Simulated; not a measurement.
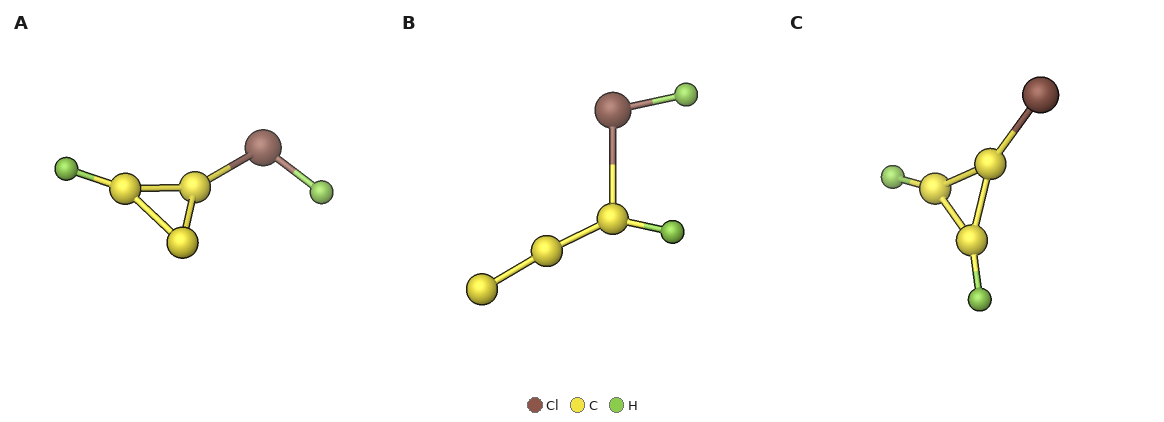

3 stationary structures of one formula. The species has charge +1 and is a spin singlet. Geometries: PBE0-D4/def2-TZVP. Electronic energies: B3LYP-D4/def2-TZVPP, without zero-point energy. No frequency run is at hand to confirm each as a minimum.

Which structure is the most stable?

Answer. C is lowest (C2v); A lies 393.3 kJ/mol above it (Cs), B lies 436.7 kJ/mol above it (Cs).

Run times: 3 timed runs behind this (B3LYP-D4/def2-TZVPP; inputs of 6 atoms) needed 2.1 to 2.3 s of wall time each, on 2 threads of Arm Neoverse V2. The hosts were shared with other jobs. The program was a development build.
